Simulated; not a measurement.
# A single-point run on CsSiRu3

The system is CsSiRu3, a structure type of another compound, with these elements put in. Wanted, at the geometry given: gap or metal, charges, bonding, and the stress on the cell.

Method: DFT, PBE, no spin polarisation, plane waves, PAW.

**1. The system as given**

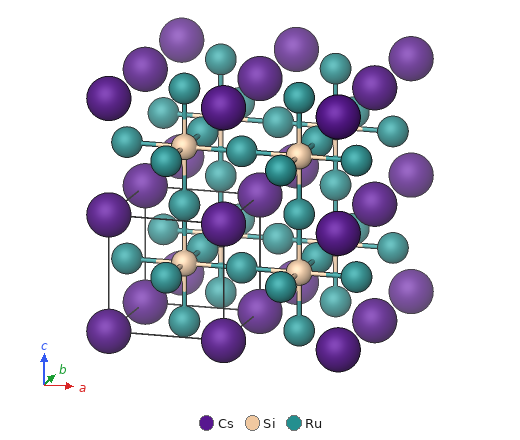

The structure slightly off an axis: caesium purple, silicon light orange, ruthenium teal. 2×2×2 cells are drawn.

The structure is cubic, space group Pm-3m (No. 221). Conventional cell: a = 4.551 Å, b = 4.551 Å, c = 4.551 Å, α = 90.00°, β = 90.00°, γ = 90.00°. Cs (site symmetry m-3m) has 12 Ru at 3.22 Å as nearest neighbours. Si (site symmetry m-3m) is surrounded by 6 Ru at 2.28 Å. Ru (site symmetry 4/mmm) has 2 Si at 2.28 Å as nearest neighbours.

The coordinates stand in the input below.

It is a restart: the density comes from an earlier run on this cell.

**2. The run**

Input file input.yaml:

```yaml
crystal:
  lattice:
    - [4.551024, 0.0, 0.0]
    - [0.0, 4.551024, 0.0]
    - [0.0, 0.0, 4.551024]
  atoms:
    - { symbol: Cs, position: [0.0, 0.0, 0.0] }
    - { symbol: Si, position: [0.5, 0.5, 0.5] }
    - { symbol: Ru, position: [0.0, 0.5, 0.5] }
    - { symbol: Ru, position: [0.5, 0.0, 0.5] }
    - { symbol: Ru, position: [0.5, 0.5, 0.0] }
  symmetry: { tolerance: 0.0003 }
kpoints:
  mp_grid: { grid: [6, 6, 6], shift: [0, 0, 0] }
  band_path:
    path:
      - [0.0, 0.0, 0.0]
      - [0.0, 0.5, 0.0]
      - [0.5, 0.5, 0.0]
      - [0.0, 0.0, 0.0]
      - [0.5, 0.5, 0.5]
      - [0.0, 0.5, 0.0]
      - [0.5, 0.5, 0.5]
      - [0.5, 0.5, 0.0]
    npoints: 8
magnetization:
  spin_polarized: false
scf:
  occupations: { method: cold, width: 0.0115 }
  lower_state_search: "off"
  max_iter: 200
hamiltonian:
  pseudopotentials: { kind: paw }
  xc: pbe
basis:
  ecutwfc: 420
  fft_grid_basis: typed
output:
  forces: true
  stress: true
  eigenvalues: true
  bader: true
  populations: true
  elf: true
  write_potential: true
  volumetric_format: npy
  dos:
    e_range: [-12, 8]
    de: 0.05
    projected: { site_lists: { Cs: [Cs], Ru: [Ru], Si: [Si] } }
checkpoint:
  read: saved_state
```

The program printed:

```text
Warning: checkpoint.read: basis.xc_grid differs: saved 1, current 2 (points along each axis for each point of the dense box; where the key is left out runs that use forces, runs that use the stress, dielectric runs by a finite field, finite-displacement phonons, runs of phonons.displacement_patterns under a GGA or a meta-GGA, phonons by method: dfpt, dielectric runs by the response, runs on support functions, runs on PAW files under a meta-GGA or a hybrid on one, runs at kind: all_electron or under a hybrid on a GGA, runs under a text's formulas of a gradient, and runs on PAW files that evaluate rPW86 or Becke's exchange or LYP's correlation can take a finer level, which can go by the root key accuracy; a number is taken as typed: the saved number, typed, holds this deck to the state's level, where the deck is accepted there); the SCF iterates at this deck's level from the saved density; a trajectory continued from that state goes on on another energy surface; basis.xc_grid: 1, typed and accepted, keeps it on the saved one
Warning: RAYON_NUM_THREADS=1 ignored (pool sized by the plan → 1); use --threads N
Engine: dft, x86_64-unknown-linux-gnu
Pseudopotentials: kind: paw
Pseudopotential: Cs, paw, valence charge 9, recommended cutoff 420 eV (normal), Cs.paw
Pseudopotential: Si, paw, valence charge 4, recommended cutoff 420 eV (normal), Si.paw
Pseudopotential: Ru, paw, valence charge 16, recommended cutoff 420 eV (normal), Ru.paw
Functional definition: PBE
  parameter kappa = 0.804
  parameter beta = 0.06672455060314922
  exchange = pbe_x(kappa = kappa, mu = beta*pi^2/3)
  correlation = pbe_c(beta = beta)
Crystal: 5 atoms, lattice volume = 94.260 Å³
Basis set: ecut = 420 eV, 1839 PW (Γ), exchange–correlation on 64×64×64 points (8 copies of the dense FFT grid, shifted against one another)
Bands: 37, of which v1, the nominal top of the filled ones, is band 31 counted from 1 (30 counted from 0)
Symmetry: 48 space group operations
Space group: Pm-3m (ITA 221), of the structure as read, at distance tolerance 1.4e-3 Å
k-points: 20 of 216
Non-local potential: Cs, projectors of the file, l = 0: 3, l = 1: 2, l = 2: 2, l = 3: 2
Non-local potential: Si, projectors of the file, l = 0: 2, l = 1: 2, l = 2: 2
Non-local potential: Ru, projectors of the file, l = 0: 3, l = 1: 2, l = 2: 2, l = 3: 1
PAW form: soft (Blöchl's): semilocal exchange-correlation on the pseudo side does not see the compensation charge
PAW one-centre angular grid: Cs, 194 points (default); XC on 64 Gauss nodes
PAW one-centre angular grid: Si, 110 points (default); XC on 64 Gauss nodes
PAW one-centre angular grid: Ru, 590 points (default); XC on 64 Gauss nodes
Initial density: read from a saved state, or passed on in memory by an earlier SCF of this step, an earlier step, the calling program or the single point that the run made first
Initial wavefunctions: pseudopotential atomic-orbital guess
Functional: x = pbe(κ = 0.804, μ = 0.2195149727645171), c = pbe(β = 0.06672455060314922)
iter 1 solved again at ethr=4.22e-5 eV; its pass at ethr=3.10e-3 eV (dr2=2.57e-2 eV) is discarded
SCF iter   1: F=—  HF=-23936.603500 eV  |F-HF|=—  |Δ(HF+E_count)|=         —  Δρ=7.68e-3  dr2=2.33e-2  ethr=4.22e-5  ⟨swp⟩=2.0  Hψ=4042  notcnv=0
preconditioner: auto → Kerker (q_TF=auto, 2.537 Å⁻¹)  [metal: Δε(μ)=0.028 eV  Ē_g=6.425 eV  σ=0.011 eV  W_gap=0.49  n_scr=26 (ndim 8)  ℏωp=23.3 eV  f_vac=0.000  D(μ)=15.72/eV (n_scr^D=250)]
SCF iter   2: F=—  HF=-23936.611518 eV  |F-HF|=—  |Δ(HF+E_count)|=   8.02e-3  S|Δr|=    0.00e0  Δρ=4.08e-3  dr2=5.37e-3  ethr=3.82e-5  ⟨swp⟩=2.0  Hψ=871  notcnv=0
SCF iter   3: F=—  HF=-23936.615135 eV  |F-HF|=—  |Δ(HF+E_count)|=   3.62e-3  S|Δr|=    0.00e0  Δρ=7.33e-4  dr2=3.07e-4  ethr=8.81e-6  ⟨swp⟩=2.8  Hψ=1172  notcnv=0
SCF iter   4: F=—  HF=-23936.615197 eV  |F-HF|=—  |Δ(HF+E_count)|=   6.19e-5  S|Δr|=    0.00e0  Δρ=8.49e-4  dr2=4.12e-4  ethr=5.04e-7  ⟨swp⟩=2.7  Hψ=1364  notcnv=0
SCF iter   5: F=—  HF=-23936.615152 eV  |F-HF|=—  |Δ(HF+E_count)|=   4.45e-5  S|Δr|=    0.00e0  Δρ=2.49e-4  dr2=4.66e-5  ethr=5.04e-7  ⟨swp⟩=1.0  Hψ=740  notcnv=0
SCF iter   6: F=—  HF=-23936.615227 eV  |F-HF|=—  |Δ(HF+E_count)|=   7.42e-5  S|Δr|=    0.00e0  Δρ=5.57e-5  dr2=3.34e-6  ethr=7.64e-8  ⟨swp⟩=1.0  Hψ=740  notcnv=0
SCF iter   7: F=-23936.615226 eV  HF=-23936.615226 eV  |F-HF|=5.18e-8  |Δ(HF+E_count)|=   4.59e-7  S|Δr|=    0.00e0  Δρ=8.63e-6  dr2=8.04e-8  ethr=1.64e-10  ⟨swp⟩=7.0  Hψ=4841  notcnv=0
SCF 1 converged in 7 iterations: F = -23936.615226 eV  dr2 = 8.04e-8
NSCF: frozen V_eff on 57 k-points
SCF converged after 7 iterations
Stability not checked: this state was not tested for a lower state beside it, because cold or Methfessel-Paxton smearing, or corrected tetrahedra, fill the levels in a way that the test cannot read (fill_not_monotonic; see scf.lower_state_search)
Free energy (F): -23936.615226 eV
Harris-Foulkes:  -23936.615226 eV  (|F-HF|=5.18e-8)
Internal energy: -23936.614822 eV  (E = F + TS)
E sigma→0 (E₀):  -23936.615091 eV
Entropy (-TS):   -0.000404 eV (-0.081 meV/atom)
Fermi energy:    14.176994 eV
--- Per-component energies (eV) ---
  E_band       = -470.303185
  E_kinetic    = 1742.295270
  E_local      = -5805.983263  (includes V_loc(G=0)·N_el)
  E_nonlocal   = 1099.371805
  E_hartree    = 2040.800495
  E_xc         = -801.452398
  E_vxc        = -891.200834  (∫ρ·V_xc dr)
  E_paw        = -15967.574843  (= ΣΔE_a)
  E_vpaw       = -696.391790  (= ΣTr[D̂ρ^β])
  E_aug_tail   = -0.000580  (compensation charges beyond the density's cutoff)
  E_ewald      = -6244.071308
  E_smearing   = -0.000404  (= −TS)
  E_closure    = -0.000000  (closes the sum)
  Σ components = -23936.615226   (vs F -23936.615226, Δ=0.00e0)
--- Forces (eV/Å), atoms counted from 1 ---
  atom   1  Cs    -0.00000000     0.00000000     0.00000000
  atom   2  Si     0.00000000    -0.00000000     0.00000000
  atom   3  Ru     0.00000000     0.00000000     0.00000000
  atom   4  Ru    -0.00000000    -0.00000000     0.00000000
  atom   5  Ru    -0.00000000    -0.00000000    -0.00000000
  max |Σ_I F_I| component: 7.73e-29 eV/Å
--- Stress (GPa, compression-positive) ---
        5.177080      -0.000000       0.000000
        0.000000       5.177080       0.000000
       -0.000000       0.000000       5.177080
  P = ⅓ Tr σ = 5.1771 GPa (51.771 kbar)
--- Band table (eV; the first three rows and the last of 20) ---
  k-point 0: bands = ["-57.5445", "-57.5276", "-57.5276", "-27.8676", "-27.8676", "-27.8676", "-27.4644", "-27.4644", "-27.4644", "-27.4568", "-27.4568", "-27.4568", "-6.6079", "4.4712", "6.4004", "6.4004", "6.4004", "10.9732", "10.9732", "10.9732", "11.5737", "11.5737", "11.7065", "13.0468", "13.0468", "13.5625", "13.5625", "13.5625", "14.0329", "14.0329", "14.0329", "14.9861", "14.9861", "14.9861", "15.0711", "18.5213", "18.5213"]
  k-point 1: bands = ["-57.5435", "-57.5285", "-57.5276", "-27.8668", "-27.8665", "-27.8665", "-27.4671", "-27.4646", "-27.4646", "-27.4579", "-27.4579", "-27.4571", "-6.5942", "4.5729", "6.2326", "6.3693", "6.3693", "11.0297", "11.0586", "11.0586", "11.7070", "11.7552", "11.9250", "12.1974", "13.0556", "13.4674", "13.5028", "13.5028", "13.7051", "13.7051", "14.4613", "14.9084", "14.9865", "15.5747", "15.5747", "18.5552", "18.9821"]
  k-point 2: bands = ["-57.5409", "-57.5309", "-57.5276", "-27.8651", "-27.8642", "-27.8642", "-27.4725", "-27.4651", "-27.4651", "-27.4598", "-27.4598", "-27.4575", "-6.5665", "4.7091", "6.1102", "6.3094", "6.3094", "10.5264", "11.1563", "11.2637", "11.2637", "12.2229", "12.2458", "12.7933", "12.8616", "12.8616", "13.0703", "13.2648", "14.0370", "14.0370", "14.4670", "14.5263", "14.9873", "16.2662", "16.2662", "18.6973", "19.9414"]
  k-point 19: bands = ["-57.5327", "-57.5327", "-57.5327", "-27.9785", "-27.8061", "-27.8061", "-27.5144", "-27.5144", "-27.5144", "-27.4179", "-27.4179", "-27.4179", "-6.5131", "6.0026", "6.0026", "6.0026", "7.6171", "8.7879", "8.7879", "8.7879", "12.5285", "12.5285", "12.5285", "12.6046", "12.8080", "12.8080", "12.8080", "14.0305", "14.0305", "14.8871", "14.8871", "14.8871", "16.7964", "16.7964", "16.7964", "18.0259", "18.0259"]
--- Löwdin populations: 5 sites ---
  site symbol       q [e]
     0     Cs      8.0842
     1     Si      4.0341
     2     Ru     16.1069
     3     Ru     16.1069
     4     Ru     16.1069
  spilling = 0.009197 (of n_electrons = 61.000000)
--- Bader charges: 5 sites ---
  site symbol  charge [e]  shift [e]
     0     Cs      0.5111     0.0000
     1     Si      0.8533     0.0430
     2     Ru     -0.4548     0.0143
     3     Ru     -0.4548     0.0143
     4     Ru     -0.4548     0.0143
  estimated error of the sums over rays = 3.9e-4 e
```

It took 51 s on 1 thread of an x86-64 CPU, shared host; peak memory 0.5 GiB.

**3. Forces on the atoms, stress on the cell**

All forces vanish by the symmetry of the sites.

Principal stresses (compression positive): 5.18, 5.18, 5.18 GPa; their mean, the pressure, is 5.18 GPa.

**4. Band structure**

From bands.tsv, levels at the corners of the path, in eV from the Fermi level:

| point | band 29 | band 30 | band 31 | band 32 | band 33 | band 34 |
| --- | --- | --- | --- | --- | --- | --- |
| Γ | -0.14 | -0.14 | -0.14 | 0.81 | 0.81 | 0.81 |
| X | -0.05 | 0.06 | 0.06 | 0.37 | 0.81 | 2.32 |
| M | -0.18 | -0.18 | -0.06 | 0.00 | 1.12 | 2.34 |
| Γ | -0.14 | -0.14 | -0.14 | 0.81 | 0.81 | 0.81 |
| R | -0.15 | 0.71 | 0.71 | 0.71 | 2.62 | 2.62 |
| X | -0.05 | 0.06 | 0.06 | 0.37 | 0.81 | 2.32 |
| R | -0.15 | 0.71 | 0.71 | 0.71 | 2.62 | 2.62 |
| M | -0.18 | -0.18 | -0.06 | 0.00 | 1.12 | 2.34 |

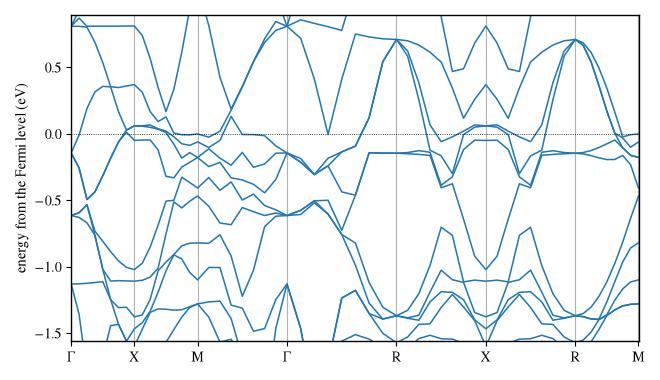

Bands along the path (those far from the Fermi level are not drawn).

**5. Density of states**

Counts of states in windows (eV from the Fermi level; tetrahedra), total and projected:

| from | to | total | Cs p | Ru s | Ru d | Si p |
| --- | --- | --- | --- | --- | --- | --- |
| -8.0 | -7.0 | 3.73 | 2.54 | 0.07 | 0.53 | 0.02 |
| -7.0 | -6.0 | 0.01 | 0.00 | 0.00 | 0.00 | 0.00 |
| -6.0 | -5.0 | 0.13 | 0.00 | 0.01 | 0.07 | 0.04 |
| -5.0 | -4.0 | 2.28 | 0.06 | 0.17 | 1.19 | 0.79 |
| -4.0 | -3.0 | 3.51 | 0.02 | 0.09 | 2.38 | 0.89 |
| -3.0 | -2.0 | 1.92 | 0.01 | 0.05 | 1.62 | 0.16 |
| -2.0 | -1.0 | 9.33 | 0.11 | 0.38 | 8.03 | 0.23 |
| -1.0 | 0.0 | 9.39 | 0.28 | 0.23 | 8.26 | 0.31 |
| 0.0 | 1.0 | 5.02 | 0.17 | 0.18 | 4.26 | 0.15 |
| 1.0 | 2.0 | 0.74 | 0.03 | 0.08 | 0.35 | 0.15 |
| 2.0 | 3.0 | 3.49 | 0.07 | 0.72 | 1.52 | 0.96 |

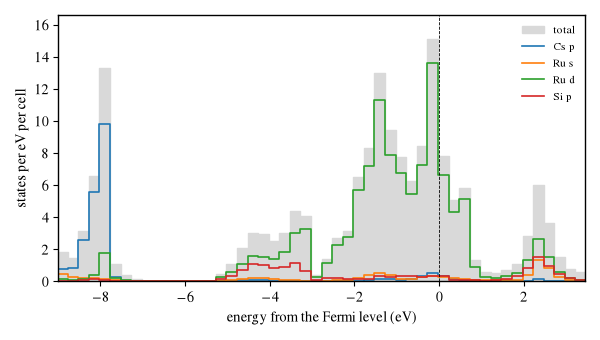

Total and projected density of states, in bins of 0.25 eV.

**6. How the electrons are shared**

By element, from the tables in the log (a charge is positive for electrons lost):

| element | atoms | Bader charge (e) | Bader volume (Å³) | Löwdin charge (e) |
| --- | --- | --- | --- | --- |
| Cs | 1 | +0.51 | 23.9 | +0.92 |
| Si | 1 | +0.85 | 9.4 | -0.03 |
| Ru | 3 | -0.45 | 20.3 | -0.11 |

Löwdin charges rest on a small set of atomic orbitals that misses 0.9 % of the electrons, so they need not add up to the cell's charge and can differ from Bader's even in sign.

**7. Fields in real space**

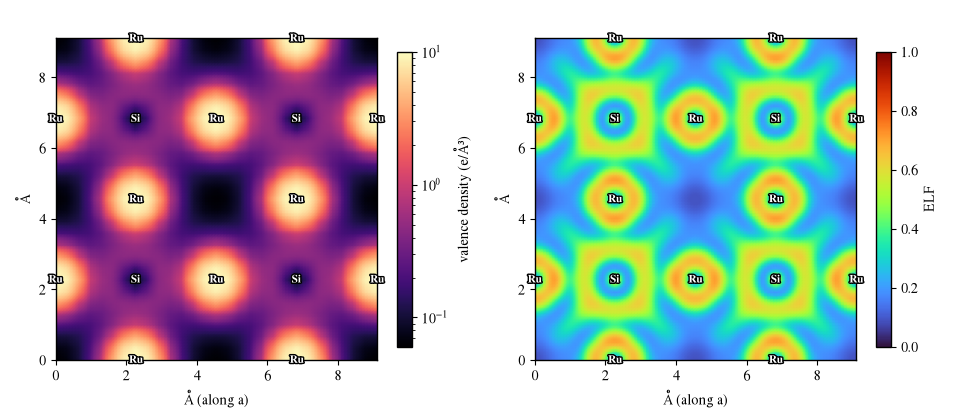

Valence density (left, log scale) and ELF (right) in the plane spanned by a and c at height 0.500 along b (axes of the input's cell); atoms within 0.2 Å are lettered, 2×2 cells. Near the nuclei they are pseudo-fields.

Scans along the contacts give these minima of the density:

| contact | length (Å) | minimum at (fraction) | density (e/Å³) | ELF |
| --- | --- | --- | --- | --- |
| Si2–Ru3 | 2.276 | no inner minimum | – | – |
| Cs1–Ru3 | 3.218 | 0.50 | 0.161 | 0.13 |

**8. What came out**

```
                                                 quantity                           value
                                            largest force                      0.000 eV/Å
                                                 pressure                         5.2 GPa
           formation energy (elements from separate runs)                    1.21 eV/atom
                                                character                           metal
density of states, mean within 0.25 eV of the Fermi level              11 per eV per cell
                                            Bader charges  Cs +0.51, Si +0.85, Ru -0.45 e
```

It is a metal; within 0.25 eV of the Fermi level the density of states averages 11 per eV per cell, mostly Ru d (88 %). Set against separate runs on the elements (Cs bcc, Si diamond, Ru hcp), it forms at 1.21 eV per atom, so at this geometry it is not bound against them. The pressure of 5.2 GPa says the cell is too small. By Bader's partition Si gives up most (+0.85 e) and Ru takes most (-0.45 e).

Keep in mind: many states at the Fermi level without spin polarisation, so a magnetic state may lie lower.
